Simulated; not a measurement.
## Electronic structure of C$_{2}$H$_{5}$AlBFO$_{2}$ in real space

Input file:

```
crystal:
  periodic: [false, false, false]
  atoms:
    - { symbol: B, position_ang: [0.7997, -0.7158, 1.7354] }
    - { symbol: C, position_ang: [1.0853, 0.337, 0.531] }
    - { symbol: O, position_ang: [0.2154, 1.44863, 0.58478] }
    - { symbol: C, position_ang: [1.33011, 2.17087, 0.65122] }
    - { symbol: F, position_ang: [1.541, 3.02351, -0.39523] }
    - { symbol: Al, position_ang: [1.40518, 3.22431, 2.43221] }
    - { symbol: O, position_ang: [2.22703, 1.09705, 0.68327] }
    - { symbol: H, position_ang: [0.5803, -1.7943, 1.4903] }
    - { symbol: H, position_ang: [0.6983, -0.2566, 2.8765] }
    - { symbol: H, position_ang: [1.08583, -0.1906, -0.46068] }
    - { symbol: H, position_ang: [1.46644, 2.35748, 3.80612] }
    - { symbol: H, position_ang: [0.52269, 4.53147, 2.51718] }
basis:
  gaussian: { orbitals: "6-31G" }
hamiltonian:
  xc: pbe
relax:
  f_tol: 0.015
  max_steps: 40
output:
  orbitals: {}
```

Command:

```sh
dft run input.yaml --threads 1 --pin off --max-ram 2048MiB --backend cpu --events-out ev --progress --plain --runs-dir out
```

The fields are those of the relaxed geometry.

Theory: RKS PBE/6-31G.

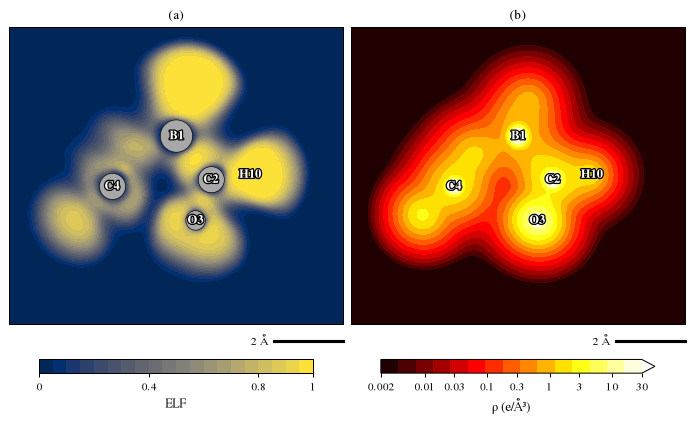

Figure 1. (a) electron localisation function; (b) total electron density on the plane of atoms O3, C2 and H10. Grey discs cover the atomic cores in the ELF map.

Q: Describe what can be read from this map.

A: The plane passes through B, C, O and H nuclei.
C–O (1.26 Å): ρ at the midpoint is about 2.7 e/Å³; the ELF peaks at about 0.90 between the atoms (a shared but strongly polarised pair).
C–B (1.61 Å): ρ is about 1.3 e/Å³ halfway; the ELF peaks at about 0.95 between the atoms (a covalent bond).
C–H (1.11 Å): the density is about 1.9 e/Å³ at the midpoint; the ELF climbs to about 1 towards the hydrogen, as it does in any bond to H (an ordinary covalent bond to hydrogen).
The ELF also peaks beside O3 and F5, away from the bonds: lone-pair regions.

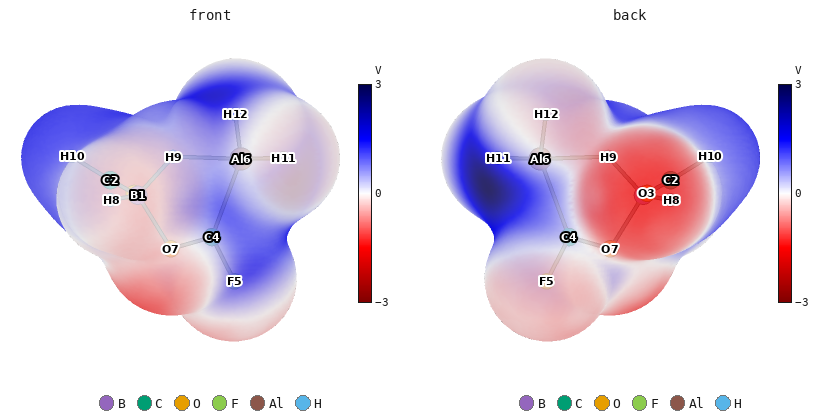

Figure 2. The electrostatic potential painted on the density surface at 0.002 e/bohr³, seen from the front and from behind; the colour scale runs from red (negative) to blue (positive).

Q: Describe the electrostatic potential map.

A: The most negative region (about −1.4 V) lies over O3, the most positive (about +2.7 V) over Al6. O3 is a likely acceptor of a hydrogen bond.

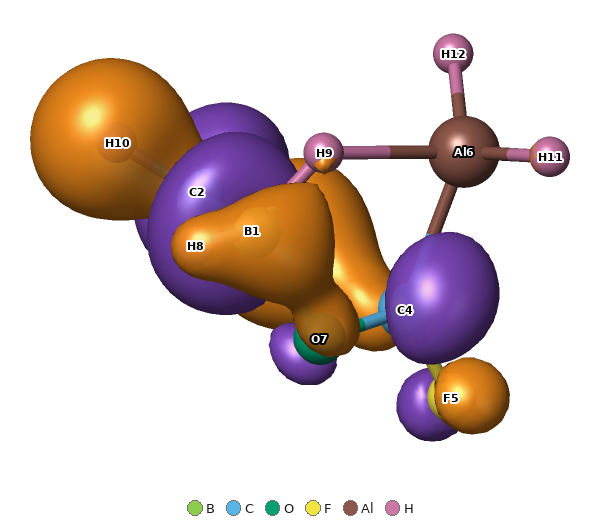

Figure 3. The HOMO at ±0.08 Å⁻³ᐟ² (orange and purple are the two phases), seen across its widest extent.

Q: Describe this orbital and give its energy.

A: By Hirshfeld shares it lies mainly on O3 (about 55 %), C2 (about 15 %), B1 (about 10 %) and H10 (about 10 %). Its energy is −6.11 eV.

The PBE/6-31G relaxation behind this (12 atoms in its input) took 2.5 min of wall time on one thread of Intel Xeon Platinum 8488C (Sapphire Rapids), with a peak memory of 0.19 GiB. The host was shared, and the program was a development build.
